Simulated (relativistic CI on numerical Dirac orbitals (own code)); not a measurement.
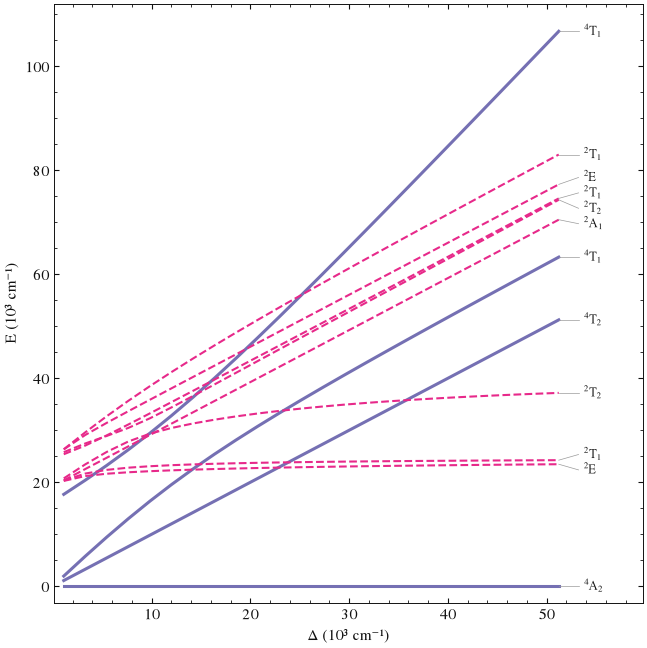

Term energies above the ground term against the cubic field splitting, with B = 1,090 cm⁻¹, C = 4,970 cm⁻¹. Parametric ligand-field model of a d shell (Racah B and C, crystal field, no spin-orbit coupling), computed by exact diagonalisation. Parity subscripts are left off.

**Which d count and geometry does this diagram belong to?**

d³ in an octahedral field (d⁷ in a tetrahedral field gives the same diagram). The ground term is ⁴A₂ over the whole range. At Δ = 29,430 cm⁻¹ the lowest spin-allowed transitions from ⁴A₂ go to ⁴T₂ at 29,400 cm⁻¹ (340 nm), ⁴T₁ at 40,500 cm⁻¹ (247 nm) and ⁴T₁ at 64,100 cm⁻¹ (156 nm).
